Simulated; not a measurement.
# A ladder of settings on generalised stacking fault on (112) of a Nb-Li solid solution (54 atoms)

One fixed geometry of generalised stacking fault on (112) of a Nb-Li solid solution (54 atoms) is solved on a ladder of settings. A setting counts as converged where the r.m.s. difference of forces stays under 1 % of the r.m.s. force.

Calculated with an electronic-structure code; Kohn-Sham DFT, PBE, PAW (set soft_2), plane waves.

### 1. The structure

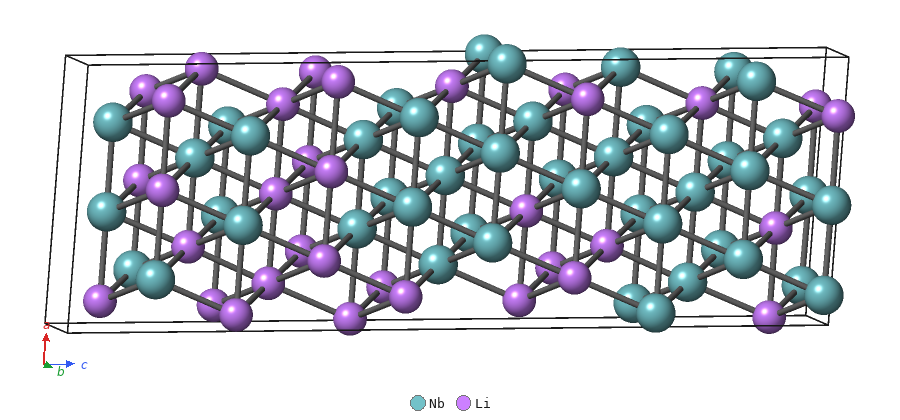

The starting structure, seen from the side, with the c axis across the page (niobium teal, lithium purple). Some periodic images of atoms are drawn too.

The cell holds 54 atoms: 30 Nb and 24 Li. Its edges and angles: a = 8.820 Å, b = 4.801 Å, c = 25.224 Å, α = 90.0°, β = 85.5°, γ = 90.0°. It derives from Nb and Li. Bcc Nb lattice (a = 3.3949 Å, the value set for the mixture), cell with z along [112], 3 x 1 x 3 periods; the third cell vector is tilted by 0.667 of 1/2<111> (its sense, twinning or antitwinning, isn't checked) and lengthened by 0.2 Å, so the cell holds one fault; displaced by a Gaussian of 0.01 Å; 24 of 54 Nb sites given to Li at random (lattice constant by Vegard's rule between Nb and Li).

Limits known from the start: The cell is under 6 Å thick along one periodic direction, so every atom has periodic images of itself close by, which move with it. The host structure and its lattice constant were typed by rule, without a check against the phase diagram.

### 2. Plane-wave single point

This run is the reference for what follows, at a cutoff of 420 eV.

Input file input.yaml:

```yaml
crystal:
  lattice:
    - [8.82021, 0.0, 0.0]
    - [0.0, 4.80111, 0.0]
    - [1.96003, 0.0, 25.14732]
  atoms:
    - { symbol: Nb, position: [0.44778, 0.99947, 0.99218] }
    - { symbol: Nb, position: [0.11182, 0.00111, 0.99115] }
    - { symbol: Li, position: [0.7807, 0.00176, 0.9917] }
    - { symbol: Nb, position: [0.76679, 0.49721, 0.05379] }
    - { symbol: Nb, position: [0.43294, 0.50134, 0.05439] }
    - { symbol: Li, position: [0.09968, 0.50079, 0.05474] }
    - { symbol: Li, position: [0.8638, 0.00146, 0.10948] }
    - { symbol: Li, position: [0.5298, 0.00013, 0.11046] }
    - { symbol: Nb, position: [0.19621, 0.99986, 0.11033] }
    - { symbol: Nb, position: [0.63064, 0.49904, 0.16508] }
    - { symbol: Li, position: [0.29916, 0.5014, 0.16508] }
    - { symbol: Li, position: [0.96303, 0.49827, 0.1651] }
    - { symbol: Nb, position: [0.72944, 0.99869, 0.22063] }
    - { symbol: Nb, position: [0.39585, 0.00201, 0.21994] }
    - { symbol: Li, position: [0.06129, 0.99825, 0.21994] }
    - { symbol: Li, position: [0.82808, 0.50004, 0.27551] }
    - { symbol: Li, position: [0.49405, 0.49971, 0.27512] }
    - { symbol: Li, position: [0.15983, 0.50076, 0.27439] }
    - { symbol: Li, position: [0.59298, 0.00071, 0.33064] }
    - { symbol: Li, position: [0.25987, 0.00508, 0.33017] }
    - { symbol: Li, position: [0.92739, 0.99838, 0.3307] }
    - { symbol: Nb, position: [0.69262, 0.50104, 0.38487] }
    - { symbol: Nb, position: [0.35961, 0.49757, 0.3858] }
    - { symbol: Li, position: [0.02391, 0.49898, 0.38556] }
    - { symbol: Nb, position: [0.79144, 0.00098, 0.44071] }
    - { symbol: Nb, position: [0.45721, 0.00081, 0.44102] }
    - { symbol: Li, position: [0.12282, 0.00361, 0.44099] }
    - { symbol: Nb, position: [0.55553, 0.501, 0.49625] }
    - { symbol: Nb, position: [0.22275, 0.4988, 0.49601] }
    - { symbol: Li, position: [0.8885, 0.50142, 0.49596] }
    - { symbol: Nb, position: [0.65547, 0.99869, 0.55094] }
    - { symbol: Nb, position: [0.32071, 0.00473, 0.54988] }
    - { symbol: Nb, position: [0.98851, 0.00037, 0.55086] }
    - { symbol: Nb, position: [0.7544, 0.50211, 0.60604] }
    - { symbol: Li, position: [0.42013, 0.50218, 0.6064] }
    - { symbol: Li, position: [0.08658, 0.50218, 0.60614] }
    - { symbol: Nb, position: [0.51897, 0.99371, 0.6612] }
    - { symbol: Li, position: [0.18704, 0.99922, 0.66148] }
    - { symbol: Li, position: [0.85327, 0.00199, 0.66046] }
    - { symbol: Nb, position: [0.6189, 0.49864, 0.71581] }
    - { symbol: Li, position: [0.28719, 0.50163, 0.71604] }
    - { symbol: Nb, position: [0.9531, 0.50192, 0.71598] }
    - { symbol: Nb, position: [0.71849, 0.99908, 0.77107] }
    - { symbol: Nb, position: [0.38485, 0.99828, 0.77183] }
    - { symbol: Nb, position: [0.05227, 0.00102, 0.77176] }
    - { symbol: Nb, position: [0.48366, 0.50165, 0.82658] }
    - { symbol: Nb, position: [0.14777, 0.50277, 0.82574] }
    - { symbol: Li, position: [0.8159, 0.50352, 0.82697] }
    - { symbol: Nb, position: [0.58044, 0.00143, 0.88108] }
    - { symbol: Nb, position: [0.24923, 0.00151, 0.88147] }
    - { symbol: Nb, position: [0.91328, 0.00062, 0.88076] }
    - { symbol: Nb, position: [0.68073, 0.49809, 0.93645] }
    - { symbol: Li, position: [0.34652, 0.50147, 0.93643] }
    - { symbol: Li, position: [0.01408, 0.50072, 0.93671] }
kpoints:
  mp_grid: { grid: [2, 4, 1] }
hamiltonian:
  xc: pbe
scf:
  occupations: { method: fermi_dirac, width: 0.1 }
output:
  forces: true
  stress: true
  populations: true
  dos:
    method: { smearing: { sigma: 0.1 } }
    de: 0.1
    projected: { site_lists: { Li: [Li], Nb: [Nb] } }
  eigenvalues: true
  write_density: true
  write_potential: true
  volumetric_format: npy
```

Launch:

```sh
dft run input.yaml --threads 8 --pin off --max-ram 15872MiB --backend cpu --events-out ev --progress --plain --runs-dir out
```

Numbers of over 12 decimals in the logs are rounded to 6 here.

What it wrote:

```text
Engine: dft, x86_64-unknown-linux-gnu
Pseudopotentials: kind: paw
Pseudopotential: Nb, paw, valence charge 13, recommended cutoff 420 eV (normal), Nb.paw
Pseudopotential: Li, paw, valence charge 3, recommended cutoff 420 eV (normal), Li.paw
[... 5 lines on functional and potentials left out ...]
Crystal: 54 atoms, lattice volume = 1064.908 Å³
Basis set: ecut = 420 eV, 20741 PW (Γ), exchange–correlation on 120×72×360 points (8 copies of the dense FFT grid, shifted against one another)
Bands: 285, of which v1, the nominal top of the filled ones, is band 231 counted from 1 (230 counted from 0)
Symmetry: 1 space group operations
Space group: P1 (ITA 1), of the structure as read, at distance tolerance 1.0e-4 Å
k-points: 6 of 8 (time reversal used)
[... 5 lines on functional and potentials left out ...]
Initial density: superposition of atomic densities (neutral atoms: chi_scale 0, normalization atom), corrected by the library's trained network
Initial wavefunctions: pseudopotential atomic-orbital guess
Functional: x = pbe(κ = 0.804, μ = 0.219515), c = pbe(β = 0.066725)
SCF iter   1: F=—  HF=-141453.201231 eV  |F-HF|=—  |Δ(HF+E_count)|=         —  Δρ=9.26e-3  dr2=3.66e1  ethr=1.77e-3  ⟨swp⟩=9.8  Hψ=7648  notcnv=0
preconditioner: auto → Kerker (q_TF=auto, 2.374 Å⁻¹)  [metal: Δε(μ)=0.002 eV  Ē_g=2.499 eV  σ=0.100 eV  W_gap=0.00  n_scr=236 (ndim 8)  ℏωp=15.0 eV  f_vac=0.000  D(μ)=66.34/eV (n_scr^D=684)]
SCF iter   2: F=—  HF=-141453.003163 eV  |F-HF|=—  |Δ(HF+E_count)|=   1.98e-1  Δρ=3.85e-3  dr2=5.77e0  ethr=1.77e-3  ⟨swp⟩=1.0  Hψ=1968  notcnv=0
SCF iter   3: F=—  HF=-141452.954355 eV  |F-HF|=—  |Δ(HF+E_count)|=   4.88e-2  Δρ=9.34e-4  dr2=2.73e-2  ethr=1.25e-3  ⟨swp⟩=1.0  Hψ=1710  notcnv=0
SCF iter   4: F=—  HF=-141452.953445 eV  |F-HF|=—  |Δ(HF+E_count)|=   9.10e-4  Δρ=2.65e-4  dr2=2.92e-3  ethr=5.92e-6  ⟨swp⟩=2.0  Hψ=2125  notcnv=0
SCF iter   5: F=—  HF=-141452.953277 eV  |F-HF|=—  |Δ(HF+E_count)|=   1.68e-4  Δρ=8.48e-5  dr2=2.65e-4  ethr=6.32e-7  ⟨swp⟩=1.5  Hψ=1718  notcnv=0
SCF iter   6: F=—  HF=-141452.953233 eV  |F-HF|=—  |Δ(HF+E_count)|=   4.39e-5  Δρ=3.04e-5  dr2=3.79e-5  ethr=5.75e-8  ⟨swp⟩=2.0  Hψ=2231  notcnv=0
SCF iter   7: F=—  HF=-141452.953153 eV  |F-HF|=—  |Δ(HF+E_count)|=   8.01e-5  Δρ=1.18e-5  dr2=4.24e-6  ethr=8.21e-9  ⟨swp⟩=2.0  Hψ=2327  notcnv=0
SCF iter   8: F=—  HF=-141452.953153 eV  |F-HF|=—  |Δ(HF+E_count)|=   3.47e-7  Δρ=3.11e-6  dr2=3.33e-7  ethr=9.18e-10  ⟨swp⟩=2.0  Hψ=2252  notcnv=0
SCF iter   9: F=-141452.953153 eV  HF=-141452.953153 eV  |F-HF|=2.46e-8  |Δ(HF+E_count)|=   2.72e-8  Δρ=1.01e-6  dr2=3.50e-8  ethr=2.16e-11  ⟨swp⟩=12.8  Hψ=10027  notcnv=0
SCF 1 converged in 9 iterations: F = -141452.953153 eV  dr2 = 3.50e-8
  greatest PAW one-centre occupation: 1.000 electrons in one spin orbital (limit 2), on the Li atom at site 47 (counted from 0), in its partial waves of l = 0
SCF converged after 9 iterations
Free energy (F): -141452.953153 eV
Harris-Foulkes:  -141452.953153 eV  (|F-HF|=2.46e-8)
Internal energy: -141450.810421 eV  (E = F + TS)
E sigma→0 (E₀):  -141451.881787 eV
Entropy (-TS):   -2.142731 eV (-39.680 meV/atom)
Fermi energy:    9.203576 eV
--- Per-component energies (eV) ---
  E_band       = -6988.496428
  E_kinetic    = 12198.958743
  E_local      = -53501.100847  (includes V_loc(G=0)·N_el)
  E_nonlocal   = 2820.706480
  E_hartree    = 20812.936397
  E_xc         = -5439.136730
  E_vxc        = -6606.576689  (∫ρ·V_xc dr)
  E_paw        = -92704.509503  (= ΣΔE_a)
  E_vpaw       = -3526.346645  (= ΣTr[D̂ρ^β])
  E_aug_tail   = 0.000576  (compensation charges beyond the density's cutoff)
  E_ewald      = -25638.665536
  E_smearing   = -2.142731  (= −TS)
  E_closure    = -0.000000  (closes the sum)
  Σ components = -141452.953153   (vs F -141452.953153, Δ=0.00e0)
--- Forces (eV/Å), atoms counted from 1 ---
  atom   1  Nb    -0.11263593     0.03028143     0.01585843
  atom   2  Nb     1.12639587    -0.01168788     0.36930616
  atom   3  Li    -0.08507741    -0.06873729    -0.05125123
  atom   4  Nb    -1.58750507     0.09036542    -0.18323427
  atom   5  Nb     0.33636920    -0.02907253    -0.15773949
  atom   6  Li     0.04538882    -0.00280914     0.03896175
  atom   7  Li    -0.09311367    -0.04088535     0.02337287
  atom   8  Li     0.41034403     0.00035831    -0.20220291
  atom   9  Nb     1.42708211     0.01957879    -1.31574596
  atom  10  Nb    -0.28816631    -0.01047003     0.10535167
  atom  11  Li    -0.23032788    -0.00454716     0.09020772
  atom  12  Li     0.02851443     0.01010146    -0.13095672
  atom  13  Nb    -2.02272552     0.01729880    -1.08815310
  atom  14  Nb     1.74943271    -0.01355597    -1.15310112
[...]
atom  53  Li    -0.26930474    -0.01150947     0.24519768
  atom  54  Li     0.07113892     0.00157613     0.14164753
  max |Σ_I F_I| component: 4.56e-5 eV/Å
--- Stress (GPa, compression-positive) ---
      -11.301458       0.029644       0.238027
        0.029644      -9.249666       0.042252
        0.238027       0.042252     -10.151244
  P = ⅓ Tr σ = -10.2341 GPa (-102.341 kbar)
--- Band table (eV; the first three rows and the last of 6) ---
  k-point 0: bands = ["-45.9097", "-45.8246", "-45.7511", "-45.7312", [... 269 levels ...], "10.9529", "11.0016", "11.0711", "11.1087", "11.1548", "11.1625", "11.2365", "11.2602", "11.3124", "11.3312", "11.4081", "11.4566"]
[...]
--- Löwdin populations: 54 sites ---
  site symbol       q [e]
     0     Nb     13.0483
     1     Nb     13.2252
     2     Li      2.6268
[...]
53     Li      2.6289
  spilling = 0.008342 (of n_electrons = 462.000000)
```

The job ended after 27 s (8 threads of Intel Xeon Platinum 8488C (Sapphire Rapids), shared host; peak memory 5.7 GiB; 3.5 min of CPU time).

The run gave:

```yaml
free_energy: -141452.9532 eV
free_energy_per_atom: -2619.4991 eV/atom
scf_cycles: 9
pressure: -10.23 GPa
r_m_s_force_component: 0.4855 eV/Å
longest_force: 2.418 eV/Å
fermi_energy: 9.204 eV
levels_partly_filled_by_over_2_per_cent: 140
spilling_of_the_projection: 0.008342
```

The r.m.s. force component of 0.49 eV/Å and the pressure of -10 GPa set the scale for the differences below.

### 3. Support functions low

With localised support functions most steps grow linearly with size, though the diagonalisation grows faster unless the density matrix is cut; this run measures error and cost at this size. The level low gives here a grid of 36×24×108 points and a radius of 4.04 Å.

This step: Kohn-Sham DFT, PBE, PAW (set soft_2), localised support functions (low).

input.yaml, the sections that differ from step 2:

```yaml
scf:
  occupations: { method: fermi_dirac, width: 0.1 }
  eigensolver: { kind: { support_functions: { accuracy: low } } }
  mixing: { beta: 0.2 }
  max_iter: 150
output:
  forces: true
  stress: true
# crystal, kpoints, hamiltonian: as in step 2
```

What it wrote:

```text
Warning: scf.eigensolver.kind.support_functions: disabling space-group detection — the functions' gradient is summed over unrotated k-points, so no spatial operation reduces the k-mesh or symmetrises the density; time reversal is kept, so that k and −k are solved as one point where they differ and the mesh holds both, and exact exchange and, on two spinor components, a DFT+U term hold to it where the run has them: [...]
settings of this run that can trade accuracy for cost: scf.eigensolver.kind.support_functions; scf.eigensolver.kind.support_functions.accuracy: low [...]
[...]
Crystal: 54 atoms, lattice volume = 1064.908 Å³
Basis set: ecut = 420 eV, 20741 PW (Γ), exchange–correlation on 120×72×360 points (8 copies of the dense FFT grid, shifted against one another)
Bands: 278, of which v1, the nominal top of the filled ones, is band 231 counted from 1 (230 counted from 0)
Symmetry: 1 space group operations
k-points: 6 of 8 (time reversal used)
[...]
Eigensolver: Support functions (low, 36×24×108 points, laid for a spacing of at most 0.246777 Å, radius 4.037191 Å, 2 species' potentials softened for the grid, 2 wholly corrected for its errors in the mean over positions, 2 with the egg-box correction, energy correction by stochastic trace)
[...]
SCF iter   1: F=—  HF=-141478.213170 eV  |F-HF|=—  |Δ(HF+E_count)|=         —  Δρ=7.61e-2  dr2=1.76e2  ethr=1.00e-1
[...]
SCF iter  15: F=—  HF=-141452.970440 eV  |F-HF|=—  |Δ(HF+E_count)|=   6.79e-4  Δρ=3.62e-5  dr2=1.48e-5  ethr=6.29e-9  κ⁻¹=9.2e-6(r=7)
SCF iter  16: F=-141452.971031 eV  HF=-141452.971032 eV  |F-HF|=9.66e-7  |Δ(HF+E_count)|=   5.92e-4  Δρ=1.54e-5  dr2=3.15e-6  ethr=3.20e-9
SCF 1 converged in 16 iterations: F = -141452.982976 eV  dr2 = 3.15e-6
[...]
SCF converged after 16 iterations
Stability not checked: this state was not tested for a lower state beside it, because the mixer in use, unlike msr1, does not test its closes by its own steps (another_mixer; see scf.mixing.algorithm and scf.lower_state_search)
Free energy (F): -141452.982976 eV
[...]
Internal energy: -141450.841205 eV  (E = F + TS)
E sigma→0 (E₀):  -141451.912091 eV
Entropy (-TS):   -2.141770 eV (-39.662 meV/atom)
Fermi energy:    9.203619 eV
[...]
Σ components = -141452.982976   (vs F -141452.982976, Δ=0.00e0)
--- Forces (eV/Å), atoms counted from 1 ---
  atom   1  Nb    -0.11175868     0.03036949     0.01553171
  atom   2  Nb     1.12559295    -0.01167989     0.36970471
  atom   3  Li    -0.08721336    -0.06881904    -0.05186708
  atom   4  Nb    -1.58595695     0.09024984    -0.18292806
[...]
atom  54  Li     0.07179502     0.00161353     0.14067322
  max |Σ_I F_I| component: 9.55e-3 eV/Å
--- Stress (GPa, compression-positive) ---
      -11.263065       0.029550       0.241533
        0.029550      -9.251583       0.042255
        0.241530       0.042255     -10.142802
  P = ⅓ Tr σ = -10.2192 GPa (-102.192 kbar)
--- Band table (eV; the first three rows and the last of 6) ---
[...]
guard bands above this table: 16 of the run's 278 bands (output.publish_guard_bands: true publishes all)
[...]
```

Elapsed: 56 s, on 8 threads; peak memory 2.1 GiB.

The program notes that the band table was not solved further than the SCF left it and it switched symmetry off.

Keys that differ from the reference: support_functions.accuracy = "low", scf.max_iter = 150 and scf.mixing.beta = 0.2.

Forces differ from the reference by 1.0 meV/Å r.m.s., 0.21 % of their size, well within a tolerance of 1 %; the energy by -0.55 meV/atom. It took 56 s and 16 cycles; the reference's time can't be set against it, since the two runs asked for unlike analyses.

### 4. Functional RPBE

This functional strengthens the gradient correction of exchange, which tends to weaken binding against PBE.

This step: Kohn-Sham DFT, RPBE, PAW (set soft_2), plane waves.

input.yaml, the sections that differ from step 3:

```yaml
hamiltonian:
  xc: rpbe
scf:
  occupations: { method: fermi_dirac, width: 0.1 }
output:
  forces: true
  stress: true
  populations: intrinsic
  dos:
    method: { smearing: { sigma: 0.1 } }
    de: 0.1
    projected: { site_lists: { Li: [Li], Nb: [Nb] } }
  eigenvalues: true
# crystal, kpoints: as in step 3
```

What it wrote:

```text
[...]
Crystal: 54 atoms, lattice volume = 1064.908 Å³
Basis set: ecut = 420 eV, 20741 PW (Γ), exchange–correlation on 120×72×360 points (8 copies of the dense FFT grid, shifted against one another)
Bands: 285, of which v1, the nominal top of the filled ones, is band 231 counted from 1 (230 counted from 0)
Symmetry: 1 space group operations
[...]
k-points: 6 of 8 (time reversal used)
[...]
SCF iter   1: F=—  HF=-141679.634488 eV  |F-HF|=—  |Δ(HF+E_count)|=         —  Δρ=9.36e-3  dr2=3.71e1  ethr=1.77e-3  ⟨swp⟩=10.0  Hψ=7529  notcnv=0
[...]
SCF iter   8: F=—  HF=-141679.384799 eV  |F-HF|=—  |Δ(HF+E_count)|=   3.00e-7  Δρ=3.79e-6  dr2=5.01e-7  ethr=1.12e-9  ⟨swp⟩=2.0  Hψ=2245  notcnv=0
SCF iter   9: F=-141679.384799 eV  HF=-141679.384799 eV  |F-HF|=3.78e-8  |Δ(HF+E_count)|=   3.34e-8  Δρ=1.19e-6  dr2=5.36e-8  ethr=2.16e-11  ⟨swp⟩=9.0  Hψ=5852  notcnv=0
SCF 1 converged in 9 iterations: F = -141679.384799 eV  dr2 = 5.36e-8
[...]
SCF converged after 9 iterations
Free energy (F): -141679.384799 eV
[...]
Internal energy: -141677.245752 eV  (E = F + TS)
E sigma→0 (E₀):  -141678.315275 eV
Entropy (-TS):   -2.139047 eV (-39.612 meV/atom)
Fermi energy:    9.291250 eV
[...]
Σ components = -141679.384799   (vs F -141679.384799, Δ=0.00e0)
--- Forces (eV/Å), atoms counted from 1 ---
  atom   1  Nb    -0.09017572     0.03078616     0.01918750
  atom   2  Nb     1.08097299    -0.01192956     0.39202924
  atom   3  Li    -0.08273194    -0.07103568    -0.04271059
  atom   4  Nb    -1.52534841     0.09270017    -0.18411762
[...]
atom  54  Li     0.07938103     0.00172082     0.15576190
  max |Σ_I F_I| component: 6.83e-5 eV/Å
--- Stress (GPa, compression-positive) ---
       -9.602553       0.029065       0.258479
        0.029065      -7.541058       0.042164
        0.258479       0.042164      -8.436293
  P = ⅓ Tr σ = -8.5266 GPa (-85.266 kbar)
--- Band table (eV; the first three rows and the last of 6) ---
[...]
--- intrinsic populations: 54 sites ---
  site symbol       q [e]
     0     Nb     13.1376
     1     Nb     13.3608
     2     Li      2.6463
[...]
53     Li      2.6507
  spilling = 0.000000 (of n_electrons = 462.000000)
```

The job ended after 26 s (8 threads; peak memory 5.7 GiB).

Forces differ from the reference by 23 meV/Å r.m.s., 4.7 % of their size; the pressure by +1.7 GPa.

(Continued in part 2 of 3.)

[Logs are printed without paths, hosts, clocks, repeated set-up lines and the standing remarks that a program may print on its own settings, such as how far it seeks lower states.]

[Hosts, paths, dates, database ids (printed as entryN), source tags and the programs' standing remarks are cut or masked in the printed files.]
